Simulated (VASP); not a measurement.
# LaSb2Au with PBEsol: from relaxation to properties, part 3 of 4

Aim: relax LaSb2Au, then compute properties on the relaxed cell. Left out of this account: 1 further run (relaxation: it shows nothing beyond the runs told). The start is a cell from a database of measured crystal structures.

VASP 6.6.1; PBEsol; plane waves and PAW (La, Sb, Au).

So far. Step 3 (Second relaxation): It ends with a largest force of 0.008 eV/Å and a pressure of -0.04 GPa. The volume moved by only 0.12 %, so the volume is settled. Step 4 (Density, ELF and potential (PBEsol)): In this run the pressure is -0.05 GPa, small enough to go on. The relaxed cell has a = 4.456, c = 10.177 Å (conventional setting).

### 5. Band structure (PBEsol)

The mesh alone shows little of the dispersion and can miss band extrema, so KPOINTS_OPT adds a path through the symmetry points after the self-consistent cycle.

INCAR

```
SYSTEM = LaSb2Au
PREC = Accurate
ENCUT = 400
EDIFF = 1E-06
NELM = 100
ISMEAR = 0
SIGMA = 0.05
LREAL = .FALSE.
ALGO = Normal
GGA = PS
NBANDS = 52
LASPH = .TRUE.
LORBIT = 11
LWAVE = .FALSE.
LCHARG = .FALSE.
KPAR = 4
```

POSCAR

```
LaSb2Au
1.0
    4.4559316300      0.0000000000      0.0000000000
    0.0000000000      4.4559316300      0.0000000000
    0.0000000000      0.0000000000     10.1771498196
La Sb Au
2 4 2
Direct
    0.5000000000      0.0000000000      0.7484144766
    0.0000000000      0.5000000000      0.2515855234
    0.5000000000      0.0000000000      0.1745352280
    0.0000000000      0.5000000000      0.8254647720
    0.0000000000      0.0000000000      0.5000000000
    0.5000000000      0.5000000000      0.5000000000
    0.0000000000      0.0000000000      0.0000000000
    0.5000000000      0.5000000000      0.0000000000
```

KPOINTS

```
Automatic mesh
0
Gamma
5 5 3
0 0 0
```

KPOINTS_OPT

```
Line mode
12
Line-mode
Reciprocal
  0.00000000   0.00000000   0.00000000 GAMMA
  0.00000000   0.50000000   0.00000000 X

  0.00000000   0.50000000   0.00000000 X
  0.50000000   0.50000000   0.00000000 M

  0.50000000   0.50000000   0.00000000 M
  0.00000000   0.00000000   0.00000000 GAMMA

  0.00000000   0.00000000   0.00000000 GAMMA
  0.00000000   0.00000000   0.50000000 Z

  0.00000000   0.00000000   0.50000000 Z
  0.00000000   0.50000000   0.50000000 R

  0.00000000   0.50000000   0.50000000 R
  0.50000000   0.50000000   0.50000000 A

  0.50000000   0.50000000   0.50000000 A
  0.00000000   0.00000000   0.50000000 Z

  0.00000000   0.50000000   0.00000000 X
  0.00000000   0.50000000   0.50000000 R

  0.50000000   0.50000000   0.00000000 M
  0.50000000   0.50000000   0.50000000 A
```

Potentials, in the order of the species: La, Sb and Au (PBE family, release 64).

Launch:

```
$ mpirun -np 4 vasp_std
```

Log:

```text
[... set-up lines as in an earlier step ...]
 entering main loop
       N       E                     dE             d eps       ncg     rms          rms(c)
DAV:   1     0.554241616849E+03    0.55424E+03   -0.18651E+04  1256   0.121E+03
DAV:   2     0.648247258146E+02   -0.48942E+03   -0.42050E+03  1452   0.274E+02
DAV:   3    -0.343391755809E+02   -0.99164E+02   -0.85276E+02  1456   0.128E+02
DAV:   4    -0.455009751831E+02   -0.11162E+02   -0.10658E+02  2288   0.431E+01
DAV:   5    -0.461280654197E+02   -0.62709E+00   -0.62256E+00  2320   0.105E+01    0.129E+01
DAV:   6    -0.435554464539E+02    0.25726E+01   -0.22925E+01  2120   0.293E+01    0.115E+01
DAV:   7    -0.433163972093E+02    0.23905E+00   -0.37305E+00  2144   0.909E+00    0.648E+00
DAV:   8    -0.432350824215E+02    0.81315E-01   -0.11077E+00  2056   0.512E+00    0.150E+00
DAV:   9    -0.432074690079E+02    0.27613E-01   -0.19331E-01  2200   0.266E+00    0.517E-01
DAV:  10    -0.432078794491E+02   -0.41044E-03   -0.19475E-02  2168   0.642E-01    0.242E-01
DAV:  11    -0.432084511600E+02   -0.57171E-03   -0.36958E-03  2384   0.261E-01    0.113E-01
DAV:  12    -0.432085565683E+02   -0.10541E-03   -0.55043E-04  2408   0.825E-02    0.732E-02
DAV:  13    -0.432086265251E+02   -0.69957E-04   -0.39368E-04  2336   0.856E-02    0.356E-02
DAV:  14    -0.432086458045E+02   -0.19279E-04   -0.80835E-05  2464   0.288E-02    0.177E-02
DAV:  15    -0.432086513536E+02   -0.55490E-05   -0.58155E-05  2336   0.248E-02    0.678E-03
DAV:  16    -0.432086523624E+02   -0.10088E-05   -0.69342E-06  1872   0.116E-02    0.189E-03
DAV:  17    -0.432086525124E+02   -0.15005E-06   -0.11791E-06  1040   0.488E-03
   1 F= -.43208653E+02 E0= -.43207410E+02  d E =-.248514E-02
 Start KPOINTS_OPT (optional k-point list driver)
k-point batch [1-12\108]
       N       E                     dE             ncg
DAV:   1     0.802041539110E+04    0.25318E+03     1248
DAV:   2     0.172620029934E+04   -0.62942E+04     1432
DAV:   3     0.484225237624E+03   -0.12420E+04     1532
DAV:   4     0.365158138987E+03   -0.11907E+03     2208
DAV:   5     0.356890506121E+03   -0.82676E+01     2344
DAV:   6     0.356071300960E+03   -0.81921E+00     2268
DAV:   7     0.356025731384E+03   -0.45570E-01     2336
DAV:   8     0.356021621325E+03   -0.41101E-02     2248
DAV:   9     0.356021394409E+03   -0.22692E-03     2280
DAV:  10     0.356021370653E+03   -0.23757E-04     1792
DAV:  11     0.356021368546E+03   -0.21070E-05     1536
DAV:  12     0.356021368376E+03   -0.16991E-06     1192
[...]
k-point batch [97-108\108]
       N       E                     dE             ncg
DAV:   1     0.774590749583E+04   -0.13510E+05     1248
DAV:   2     0.151083998446E+04   -0.62351E+04     1456
DAV:   3     0.276669083356E+03   -0.12342E+04     1572
DAV:   4     0.182885917123E+03   -0.93783E+02     2100
DAV:   5     0.176315417838E+03   -0.65705E+01     2384
DAV:   6     0.175751337097E+03   -0.56408E+00     2264
DAV:   7     0.175733129896E+03   -0.18207E-01     2344
DAV:   8     0.175731739336E+03   -0.13906E-02     2256
DAV:   9     0.175731675626E+03   -0.63710E-04     2264
DAV:  10     0.175731670804E+03   -0.48223E-05     1656
DAV:  11     0.175731670510E+03   -0.29440E-06     1264
```

It took 2 min on 4 MPI ranks of Intel Xeon 6975P-C (Granite Rapids), shared host; peak memory 1.4 GiB.

From OUTCAR (step 5):

```text
   k-points           NKPTS =     12   k-points in BZ     NKDIM =     12   number of bands    NBANDS=     52

   NELECT =      64.0000    total number of electrons

 E-fermi :   8.6930

 k-point     1 :       0.0000    0.0000    0.0000
  band No.  band energies     occupation
    ...
     27       7.1024      2.00000
     28       7.1024      2.00000
     29       7.3515      2.00000
     30       8.3915      2.00000
     31       8.6982      0.88433
     32       9.2244      0.00000
     33       9.2244      0.00000
     34      10.2075      0.00000
     35      10.5898      0.00000
     36      10.6708      0.00000
    ...

  Total       -0.0561740     -0.0561740     -0.0617967      0.0000000      0.0000000     -0.0000000
  in kB       -0.4453921     -0.4453921     -0.4899737      0.0000000      0.0000000     -0.0000000
  external PRESSURE =      -0.4602527 kB  Pullay stress =       0.0000000 kB

 POSITION                                       TOTAL-FORCE (eV/Angst)
 -----------------------------------------------------------------------------------
      2.22797      0.00000      7.61673        -0.000000      0.000000      0.000998
      0.00000      2.22797      2.56042         0.000000      0.000000     -0.000998
      2.22797      0.00000      1.77627        -0.000000      0.000000     -0.007868
      0.00000      2.22797      8.40088         0.000000     -0.000000      0.007868
      0.00000      0.00000      5.08857         0.000000     -0.000000      0.000000
      2.22797      2.22797      5.08857         0.000000      0.000000      0.000000
      0.00000      0.00000      0.00000         0.000000      0.000000      0.000000
      2.22797      2.22797      0.00000         0.000000     -0.000000      0.000000
 -----------------------------------------------------------------------------------
    total drift:                                0.000000      0.000000      0.000000

  FREE ENERGIE OF THE ION-ELECTRON SYSTEM (eV)
  ---------------------------------------------------
  free  energy   TOTEN  =       -43.2086525124 eV

  energy  without entropy=      -43.2061673699  energy(sigma->0) =      -43.20740994

[... 9 parts as in an earlier step ...]

[... 7 further parts left out ...]
```

Spin-orbit coupling is off here; with elements this heavy it splits and shifts levels by tenths of an eV or more.

This step gave:

* SCF cycles: 17
* bands: 52
* pressure: -0.04603 GPa

Electronic bands along the path, in eV, zero at the Fermi level; # counts the bands kept:

| point | #19 | #20 | #21 | #22 | #23 | #24 | #25 | #26 |
| --- | --- | --- | --- | --- | --- | --- | --- | --- |
| Γ | -1.34 | -0.30 | 0.01 | 0.53 | 0.53 | 1.51 | 1.90 | 1.98 |
| X | -1.34 | -1.34 | -0.67 | -0.67 | -0.34 | -0.34 | 2.18 | 2.18 |
| M | -1.97 | -1.97 | -1.64 | -1.64 | 1.73 | 1.73 | 2.35 | 2.35 |
| Γ | -1.34 | -0.30 | 0.01 | 0.53 | 0.53 | 1.51 | 1.90 | 1.98 |
| Z | -1.05 | -0.85 | 0.00 | 0.61 | 0.61 | 0.84 | 1.96 | 1.98 |
| R | -0.58 | -0.58 | -0.40 | -0.40 | 0.34 | 0.34 | 1.62 | 1.62 |
| A | -1.97 | -1.97 | -1.67 | -1.67 | 1.95 | 1.95 | 2.08 | 2.08 |
| Z | -1.05 | -0.85 | 0.00 | 0.61 | 0.61 | 0.84 | 1.96 | 1.98 |
| jump to X | -1.34 | -1.34 | -0.67 | -0.67 | -0.34 | -0.34 | 2.18 | 2.18 |
| R | -0.58 | -0.58 | -0.40 | -0.40 | 0.34 | 0.34 | 1.62 | 1.62 |
| jump to M | -1.97 | -1.97 | -1.64 | -1.64 | 1.73 | 1.73 | 2.35 | 2.35 |
| A | -1.97 | -1.97 | -1.67 | -1.67 | 1.95 | 1.95 | 2.08 | 2.08 |

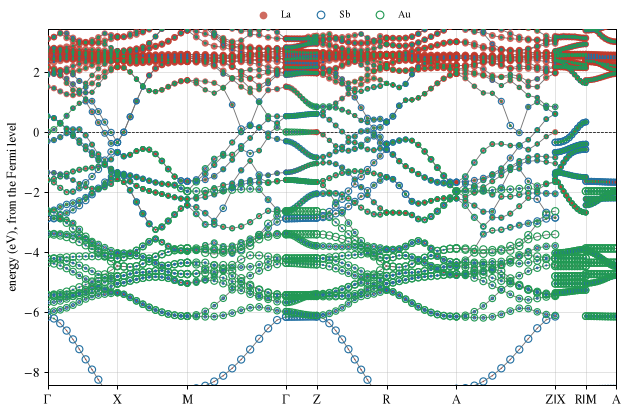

Electronic bands along the path; dots are coloured as in the legend, and their area grows with the weight.

There is no gap at this level.

### 6. Density of states (PBEsol)

A density of states needs more k-points than a total energy; ISMEAR = -5 takes tetrahedra, and LORBIT projects the states on the PAW spheres. The mesh is finer than in the run before.

Edit INCAR of step 5 so:

```diff
@@ -5,3 +5,3 @@
 NELM = 100
-ISMEAR = 0
+ISMEAR = -5
 SIGMA = 0.05
@@ -16 +16,2 @@
 KPAR = 4
+NEDOS = 2001
```

POSCAR is that of step 5.

KPOINTS

```
Automatic mesh
0
Gamma
8 8 4
0 0 0
```

Launch:

```
$ mpirun -np 4 vasp_std
```

Log:

```text
[... set-up lines as in an earlier step ...]
 entering main loop
       N       E                     dE             d eps       ncg     rms          rms(c)
DAV:   1     0.550282677272E+03    0.55028E+03   -0.18683E+04  4708   0.121E+03
DAV:   2     0.619240093105E+02   -0.48836E+03   -0.41993E+03  5460   0.273E+02
DAV:   3    -0.344198520059E+02   -0.96344E+02   -0.82196E+02  5400   0.128E+02
DAV:   4    -0.455236760377E+02   -0.11104E+02   -0.10611E+02  8532   0.425E+01
DAV:   5    -0.461379961230E+02   -0.61432E+00   -0.61004E+00  8576   0.106E+01    0.129E+01
DAV:   6    -0.435230934889E+02    0.26149E+01   -0.21752E+01  7856   0.292E+01    0.113E+01
DAV:   7    -0.433287869852E+02    0.19431E+00   -0.36074E+00  7984   0.899E+00    0.631E+00
DAV:   8    -0.432657444155E+02    0.63043E-01   -0.10255E+00  7632   0.496E+00    0.150E+00
DAV:   9    -0.432370450484E+02    0.28699E-01   -0.17484E-01  8176   0.255E+00    0.499E-01
DAV:  10    -0.432381812363E+02   -0.11362E-02   -0.18492E-02  8224   0.634E-01    0.225E-01
DAV:  11    -0.432379651737E+02    0.21606E-03   -0.39296E-03  8952   0.271E-01    0.116E-01
DAV:  12    -0.432388126388E+02   -0.84747E-03   -0.45946E-04  8216   0.823E-02    0.830E-02
DAV:  13    -0.432382887240E+02    0.52391E-03   -0.32626E-04  8720   0.677E-02    0.758E-02
DAV:  14    -0.432388981089E+02   -0.60938E-03   -0.49061E-04  8560   0.945E-02    0.322E-02
DAV:  15    -0.432386991659E+02    0.19894E-03   -0.73144E-05  8232   0.316E-02    0.410E-02
DAV:  16    -0.432389891234E+02   -0.28996E-03   -0.13768E-04  8512   0.369E-02    0.224E-02
DAV:  17    -0.432389069763E+02    0.82147E-04   -0.99162E-06  7752   0.143E-02    0.200E-02
DAV:  18    -0.432388638169E+02    0.43159E-04   -0.14805E-06  4560   0.526E-03    0.185E-02
DAV:  19    -0.432388008412E+02    0.62976E-04   -0.14123E-05  5392   0.590E-03    0.152E-02
DAV:  20    -0.432387971336E+02    0.37076E-05   -0.49771E-07  2916   0.436E-03    0.152E-02
DAV:  21    -0.432387903260E+02    0.68076E-05   -0.20659E-07  2856   0.344E-03    0.149E-02
DAV:  22    -0.432387737899E+02    0.16536E-04   -0.17370E-06  4296   0.550E-03    0.133E-02
DAV:  23    -0.432387866064E+02   -0.12817E-04   -0.11658E-05  2888   0.468E-03    0.165E-02
DAV:  24    -0.432387768646E+02    0.97418E-05   -0.24513E-07  2796   0.379E-03    0.162E-02
DAV:  25    -0.432387440427E+02    0.32822E-04   -0.46847E-07  3144   0.351E-03    0.368E-02
DAV:  26    -0.432388520310E+02   -0.10799E-03   -0.83946E-06  6192   0.135E-02    0.181E-02
DAV:  27    -0.432388310083E+02    0.21023E-04   -0.12926E-06  3680   0.816E-03    0.170E-02
DAV:  28    -0.432388014221E+02    0.29586E-04   -0.93109E-07  3952   0.439E-03    0.158E-02
DAV:  29    -0.432387810986E+02    0.20323E-04   -0.71072E-06  2992   0.351E-03    0.128E-02
DAV:  30    -0.432387637618E+02    0.17337E-04   -0.11668E-06  3808   0.463E-03    0.111E-02
DAV:  31    -0.432387640027E+02   -0.24095E-06   -0.24848E-07  2684   0.400E-03
   1 F= -.43238764E+02 E0= -.43238764E+02  d E =0.000000E+00
 -----------------------------------------------------------------------------
|                                                                             |
|           W    W    AA    RRRRR   N    N  II  N    N   GGGG   !!!           |
|           W    W   A  A   R    R  NN   N  II  NN   N  G    G  !!!           |
|           W    W  A    A  R    R  N N  N  II  N N  N  G       !!!           |
|           W WW W  AAAAAA  RRRRR   N  N N  II  N  N N  G  GGG   !            |
|           WW  WW  A    A  R   R   N   NN  II  N   NN  G    G                |
|           W    W  A    A  R    R  N    N  II  N    N   GGGG   !!!           |
|                                                                             |
|     Tetrahedron method does not include variations of the Fermi             |
|     occupations, so forces and stress will be inaccurate. We suggest        |
|     using a different smearing scheme ISMEAR = 1 or 2 for metals in         |
|     relaxations.                                                            |
|                                                                             |
 -----------------------------------------------------------------------------
```

It took 1.9 min on 4 MPI ranks; peak memory 1.8 GiB; 7.5 min of CPU time.

Parts of OUTCAR (step 6):

```text
   k-points           NKPTS =     45   k-points in BZ     NKDIM =     45   number of bands    NBANDS=     52

   NELECT =      64.0000    total number of electrons

 E-fermi :   8.8431

 k-point     1 :       0.0000    0.0000    0.0000
  band No.  band energies     occupation
    ...
     27       7.1311      2.00000
     28       7.1311      2.00000
     29       7.3391      2.00000
     30       8.3898      2.00000
     31       8.7207      2.03716
     32       9.2439     -0.23323
     33       9.2439      0.00000
     34      10.2061      0.00000
     35      10.5993      0.00000
     36      10.6500      0.00000
    ...

  Total       -0.8737831     -0.8737831      0.7735056      0.0000000      0.0000000      0.0000000
  in kB       -6.9280497     -6.9280497      6.1329696      0.0000000      0.0000000      0.0000000
  external PRESSURE =      -2.5743766 kB  Pullay stress =       0.0000000 kB

 POSITION                                       TOTAL-FORCE (eV/Angst)
 -----------------------------------------------------------------------------------
      2.22797      0.00000      7.61673         0.000000     -0.000000      0.135801
      0.00000      2.22797      2.56042        -0.000000     -0.000000     -0.135801
      2.22797      0.00000      1.77627         0.000000     -0.000000     -0.046203
      0.00000      2.22797      8.40088         0.000000     -0.000000      0.046203
      0.00000      0.00000      5.08857         0.000000     -0.000000      0.000000
      2.22797      2.22797      5.08857         0.000000      0.000000      0.000000
      0.00000      0.00000      0.00000         0.000000     -0.000000      0.000000
      2.22797      2.22797      0.00000        -0.000000      0.000000      0.000000
 -----------------------------------------------------------------------------------
    total drift:                                0.000000      0.000000      0.000000

  FREE ENERGIE OF THE ION-ELECTRON SYSTEM (eV)
  ---------------------------------------------------
  free  energy   TOTEN  =       -43.2387640027 eV

  energy  without entropy=      -43.2387640027  energy(sigma->0) =      -43.23876400

[... 7 parts as in an earlier step ...]

[... 9 further parts left out ...]
```

On this mesh force components of up to 0.14 eV/Å appear, so the relaxed positions are not converged with the sampling. With tetrahedra the forces and stress of a metal are not exact derivatives of the energy.

Numbers from this step:

| Property | Result |
| --- | --- |
| SCF cycles | 31 |
| irreducible k-points | 45 |
| free energy (TOTEN) | -43.24 eV |
| Fermi energy | 8.843 eV |
| pressure | -0.2574 GPa |
| DOS at the Fermi level | 2.828 states/eV/cell |

The density of states has structure finer than the step of the table below, so its rows give means over 1 eV, whole bins alone (the curve runs from -12.0 to 1.93 eV). Peaks (eV: height): total -4.8: 16.5, -4.6: 18.1, -4.2: 16.6, -4.0: 14.4; Au d -4.8: 11.9, -4.6: 12.2, -4.2: 12.2, -4.0: 9.93; Sb p -2.3: 1.55, -2.0: 1.65, -1.5: 1.59, -0.8: 1.47; La f 1.6: 2.94; Sb s -9.7: 6.17, -9.5: 3.55.

States under -12.0 eV and over 1.9 eV are left out. Density of states against energy, zero at the Fermi level; means over each step; values in states/eV/cell:

| energy (eV) | total | Au d | Sb p | La f | Sb s |
| --- | --- | --- | --- | --- | --- |
| -11 | 0.594 | 0.00146 | 0.00385 | 5.4e-6 | 0.272 |
| -10 | 4.30 | 0.193 | 0.0359 | 0.00340 | 2.03 |
| -9 | 2.00 | 0.0394 | 0.0321 | 0.00219 | 1.06 |
| -8 | 0.739 | 3.5e-4 | 0.0206 | 0.00122 | 0.414 |
| -7 | 0.359 | 1.0e-4 | 0.00858 | 9.3e-4 | 0.218 |
| -6 | 3.70 | 1.66 | 0.260 | 0.00492 | 0.0659 |
| -5 | 10.6 | 7.08 | 0.565 | 0.0160 | 0.0879 |
| -4 | 8.83 | 5.92 | 0.513 | 0.0206 | 0.174 |
| -3 | 3.72 | 0.811 | 0.729 | 0.0170 | 0.0876 |
| -2 | 6.55 | 0.997 | 1.33 | 0.0452 | 0.0867 |
| -1 | 5.09 | 0.621 | 1.11 | 0.114 | 0.0696 |
| 0 | 2.57 | 0.186 | 0.590 | 0.179 | 0.0631 |
| 1 | 3.64 | 0.135 | 0.431 | 0.647 | 0.0916 |

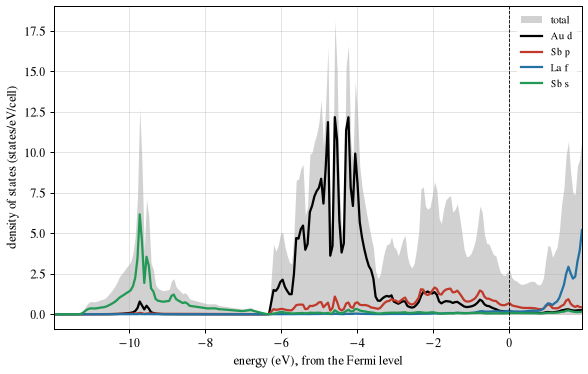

Density of states against energy.

Force by atom:

| atom | x (eV/Å) | y (eV/Å) | z (eV/Å) | size |
| --- | --- | --- | --- | --- |
| La1 | 0.000 | 0.000 | 0.136 | 0.136 |
| La2 | 0.000 | 0.000 | -0.136 | 0.136 |
| Sb3 | 0.000 | 0.000 | -0.046 | 0.046 |
| Sb4 | 0.000 | 0.000 | 0.046 | 0.046 |
| Sb5 | 0.000 | 0.000 | 0.000 | 0.000 |
| Sb6 | 0.000 | 0.000 | 0.000 | 0.000 |
| Au7 | 0.000 | 0.000 | 0.000 | 0.000 |
| Au8 | 0.000 | 0.000 | 0.000 | 0.000 |

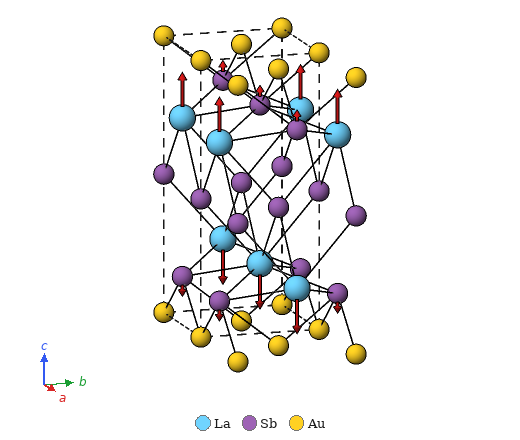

Force as arrows, the longest 0.136 eV/Å. 2×1×1 cells are drawn. Some periodic images of atoms are drawn too.

The finer mesh and the other smearing move the Fermi level by +0.15 eV from the 5×5×3 run, one measure of the sampling error in the zero of the bands above. Of the states within 0.3 eV of the Fermi level, the largest shares in the PAW spheres are Sb p 24 %, La f 7 % and Au d 7 %. The rest lies in smaller channels or between the spheres.

[end of part 3 of 4]

[Lines on the potential files, build, host, timing and source positions are cut from VASP's logs without a mark.]

[Logs are printed without paths, hosts, clocks, repeated set-up lines and the standing remarks that a program may print on its own settings, such as how far it seeks lower states.]

[Hosts, paths, dates, database ids (printed as entryN), source tags and the programs' standing remarks are cut or masked in the printed files.]

[A measured line is paired with the nearest computed mode of its activity, which favours agreement.]

[In band tables of VASP the shares of atoms and orbitals are scaled to a sum of 1 inside the atoms' spheres.]
